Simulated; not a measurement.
**C3H7I (1-iodopropane) at CCSDT(Q)/STO-6G**

What is the energy difference between two shapes of C3H7I (1-iodopropane) at CCSDT(Q)/STO-6G? 

The calculation is run with an electronic-structure code.

## Step 1: The system as given

C3H7I has 11 atoms, charge 0, and is taken as a singlet. As SMILES, `CCCI`. Geometry: relaxed at PBE0-D4/def2-TZVP.

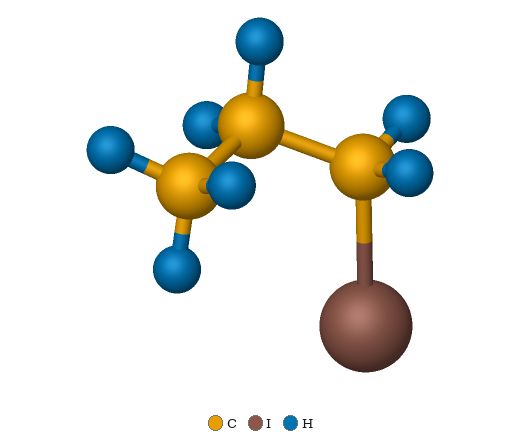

The structure, seen from a chosen angle (carbon amber, iodine brown, hydrogen blue).

## Step 2: A single-point energy at CCSDT(Q)/STO-6G

The input, job.yaml:

```yaml
crystal:
  periodic: [false, false, false]
  atoms:
    - {symbol: C, position_ang: [-0.125200, 1.299500, -0.133500]}
    - {symbol: C, position_ang: [0.263600, -0.096100, -0.582400]}
    - {symbol: C, position_ang: [0.133400, -1.155500, 0.486200]}
    - {symbol: I, position_ang: [-1.903200, -1.498100, 1.094200]}
    - {symbol: H, position_ang: [0.037200, 2.024800, -0.933000]}
    - {symbol: H, position_ang: [-1.178800, 1.342200, 0.150800]}
    - {symbol: H, position_ang: [0.467000, 1.614400, 0.730200]}
    - {symbol: H, position_ang: [-0.318100, -0.389200, -1.461100]}
    - {symbol: H, position_ang: [1.316300, -0.099900, -0.895100]}
    - {symbol: H, position_ang: [0.654300, -0.885400, 1.403800]}
    - {symbol: H, position_ang: [0.478900, -2.129600, 0.148100]}
basis:
  gaussian: {orbitals: STO-6G.json}
hamiltonian: {pseudopotentials: {relativity: none}}
correlation: {method: ccsdt_q, frozen_orbitals: {C: 1, H: 0, I: 18}}
```

The basis set STO-6G is read from a file made from the Basis Set Exchange's data (not shown).

Launch:

```sh
$ dft run job.yaml --threads 1 --pin off --max-ram 2610MiB --events-out events.jsonl --progress --plain --runs-dir runs
```

Standard output:

```text
Warning: RAYON_NUM_THREADS=1 ignored (pool sized by the plan → 1); use --threads N
Functional definition: HF
  name "HF"
  exchange = exact_x
  correlation = 0
777 factors; integrals over basis functions are off by at most 6.2e-8 eV
mean field evaluation 1: about -190561.1633 eV, gradient 1.8e1 eV
mean field evaluation 2: about -190561.3812 eV, gradient 1.8e1 eV
mean field evaluation 4: about -190562.9607 eV, gradient 1.4e0 eV
mean field evaluation 8: about -190562.9726 eV, gradient 2.6e-2 eV
mean field evaluation 16: about -190562.7695 eV, gradient 1.7e-1 eV
mean field -190562.97259802 eV, -7003.0600747551 hartree, gradient 1.2e-6 eV, S^2 0.000000; 0 other end points of the search recorded, 0 dependent functions left out
21 core orbitals not correlated: weight in the atoms' cores, before any rotation towards them, 1.000 or more for the frozen orbitals, at most 0.000 for the correlated occupied ones
reference -190562.97259802 eV, -7003.0600747551 hartree; 18, 18 occupied and 10, 10 virtual orbitals, 777 factors
second order -4.62242061 eV of doubles, -0.00000000 eV of singles
cycle   1  -5.60345756 eV  change   -9.8e-1 eV  update   7.3e-2
cycle   2  -6.10183198 eV  change   -5.0e-1 eV  update   2.9e-2
cycle   3  -6.14257059 eV  change   -4.1e-2 eV  update   6.4e-3
cycle   4  -6.14956226 eV  change   -7.0e-3 eV  update   2.2e-3
cycle   5  -6.14917203 eV  change    3.9e-4 eV  update   5.6e-4
cycle   6  -6.14883055 eV  change    3.4e-4 eV  update   1.8e-4
cycle   7  -6.14880455 eV  change    2.6e-5 eV  update   4.7e-5
cycle   8  -6.14880878 eV  change   -4.2e-6 eV  update   1.7e-5
cycle   9  -6.14880767 eV  change    1.1e-6 eV  update   4.5e-6
perturbative correction -0.00632612 eV, -0.0002324808 hartree
Total energy: -190569.12773181 eV, -7003.2862717498 hartree
```

Run time: 13 s. Hardware: 1 thread of AMD EPYC 7R43 (Zen 3), shared host; peak memory 0.35 GiB.

## Step 3: The distorted shape

The input, job.yaml:

```yaml
crystal:
  periodic: [false, false, false]
  atoms:
    - {symbol: C, position_ang: [0.078532, 1.348165, 0.017599]}
    - {symbol: C, position_ang: [0.268206, -0.079681, -0.579241]}
    - {symbol: C, position_ang: [0.049296, -1.080939, 0.559914]}
    - {symbol: I, position_ang: [-1.793930, -1.502430, 1.103014]}
    - {symbol: H, position_ang: [0.207857, 1.944923, -1.098472]}
    - {symbol: H, position_ang: [-1.041032, 1.289358, -0.002249]}
    - {symbol: H, position_ang: [0.398718, 1.511862, 0.978820]}
    - {symbol: H, position_ang: [-0.220461, -0.407948, -1.503741]}
    - {symbol: H, position_ang: [1.377147, -0.102609, -0.722241]}
    - {symbol: H, position_ang: [0.819181, -0.856585, 1.325863]}
    - {symbol: H, position_ang: [0.489935, -1.991861, 0.138421]}
basis:
  gaussian: {orbitals: STO-6G.json}
hamiltonian: {pseudopotentials: {relativity: none}}
correlation: {method: ccsdt_q, frozen_orbitals: {C: 1, H: 0, I: 18}}
```

The basis set STO-6G is read from a file made from the Basis Set Exchange's data (not shown).

Launch:

```sh
$ dft run job.yaml --threads 1 --pin off --max-ram 2610MiB --events-out events.jsonl --progress --plain --runs-dir runs
```

Standard output (excerpt; [...] marks lines left out):

```text
Warning: RAYON_NUM_THREADS=1 ignored (pool sized by the plan → 1); use --threads N
Functional definition: HF
  name "HF"
[...]
779 factors; integrals over basis functions are off by at most 5.7e-8 eV
[...]
mean field -190560.24758955 eV, -7002.9599325411 hartree, gradient 7.8e-7 eV, S^2 0.000000; 0 other end points of the search recorded, 0 dependent functions left out
21 core orbitals not correlated: weight in the atoms' cores, before any rotation towards them, 1.000 or more for the frozen orbitals, at most 0.000 for the correlated occupied ones
reference -190560.24758955 eV, -7002.9599325411 hartree; 18, 18 occupied and 10, 10 virtual orbitals, 779 factors
second order -4.90933667 eV of doubles, -0.00000000 eV of singles
cycle   1  -5.95171315 eV  change    -1.0e0 eV  update   7.6e-2
[...]
cycle  10  -6.54903228 eV  change    2.3e-6 eV  update   1.9e-6
perturbative correction -0.00799473 eV, -0.0002938008 hartree
Total energy: -190566.80461655 eV, -7003.2008988389 hartree
```

Run time: 14 s. Hardware: 1 thread of AMD EPYC 7R43 (Zen 3), shared host; peak memory 0.35 GiB.

## Step 4: Summary of results

At CCSDT(Q)/STO-6G, 21 core orbitals frozen:

| quantity | value |
| --- | --- |
| first shape: total energy | -7003.28627 Eh |
| first shape: correlation energy (21 core orbitals frozen) | -226.2 mEh |
| first shape: T1 diagnostic | 0.003 |
| distorted shape: total energy | -7003.20090 Eh |
| distorted shape: correlation energy (21 core orbitals frozen) | -241.0 mEh |
| distorted shape: T1 diagnostic | 0.002 |
| energy change with the atoms displaced | 2.323 eV |

In words: With the atoms displaced the energy rises by 2.32 eV (54 kcal/mol). The first shape isn't relaxed at this level, so the change isn't measured from a minimum. Relativity is left out although the molecule holds a heavy atom.
